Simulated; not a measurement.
Input file:

```
crystal:
  periodic: [false, false, false]
  atoms:
    - {symbol: Ga, position_ang: [0.738059, 1.576742, -0.558665]}
    - {symbol: Cl, position_ang: [1.682738, 3.443701, -1.112547]}
    - {symbol: N, position_ang: [1.523978, -0.012343, -1.058156]}
    - {symbol: C, position_ang: [2.728722, -0.023225, -1.899548]}
    - {symbol: Ga, position_ang: [0.774383, -1.589006, -0.469057]}
    - {symbol: Cl, position_ang: [1.772993, -3.460888, -0.899767]}
    - {symbol: N, position_ang: [-0.756955, -1.600344, 0.555487]}
    - {symbol: C, position_ang: [-1.357988, -2.868263, 0.992044]}
    - {symbol: Ga, position_ang: [-1.509714, 0.012130, 1.030606]}
    - {symbol: Cl, position_ang: [-3.222257, 0.030366, 2.354137]}
    - {symbol: N, position_ang: [-0.790997, 1.611702, 0.467489]}
    - {symbol: C, position_ang: [-1.419448, 2.888124, 0.835497]}
    - {symbol: H, position_ang: [2.484048, -0.103086, -2.982035]}
    - {symbol: H, position_ang: [3.319791, 0.906636, -1.766057]}
    - {symbol: H, position_ang: [3.388475, -0.880322, -1.649814]}
    - {symbol: H, position_ang: [-0.583498, -3.644473, 1.165023]}
    - {symbol: H, position_ang: [-1.922790, -2.739445, 1.938740]}
    - {symbol: H, position_ang: [-2.068726, -3.276937, 0.239805]}
    - {symbol: H, position_ang: [-0.665348, 3.697774, 0.924033]}
    - {symbol: H, position_ang: [-1.946191, 2.811097, 1.809463]}
    - {symbol: H, position_ang: [-2.169294, 3.220081, 0.083332]}
basis:
  gaussian: {orbitals: def2-TZVP, fitting: {mean_field: def2-universal-jkfit}, initial_orbitals: start.molden}
hamiltonian: {xc: pbe0, dispersion: d4}
scf: {omitted_lower_state_checks: [starts]}
output: {orbitals: {seedname: orbitals}}
```

Run with:

```sh
dft run in.yaml --threads 2 --pin off --events-out ev --progress --plain --max-ram 32768MiB --backend cuda --devices 0, --max-vram 18GiB
```

Geometry: PBE-D4/def2-SVP.

All numbers below come from RKS PBE0-D4/def2-TZVP.

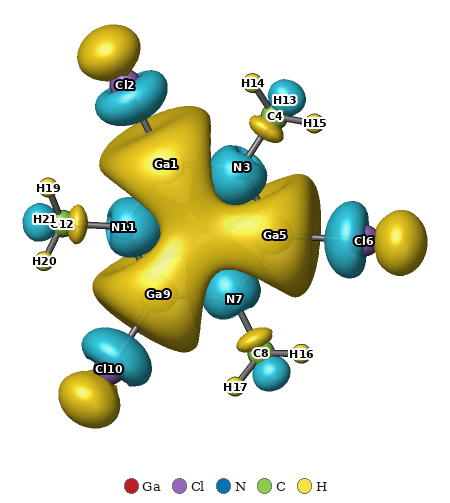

C3H9Cl3Ga3N3. The LUMO at ±0.06 Å⁻³ᐟ² (yellow and cyan are the two phases), seen across its widest extent.

Q: Where does this orbital lie, and at what energy?

A: By Hirshfeld shares it lies mainly on Ga5 (about 20 %), Ga1 (about 20 %), Ga9 (about 20 %), Cl2 (about 5 %), Cl10 (about 5 %) and Cl6 (about 5 %). Its energy is −1.56 eV.

Run time: the PBE0-D4/def2-TZVP single point behind this (21 atoms in its input) took 12 s of wall time on one NVIDIA H100 GPU, with 2 threads of AMD EPYC 7R13. The host and GPU were shared, and the program was a development build.
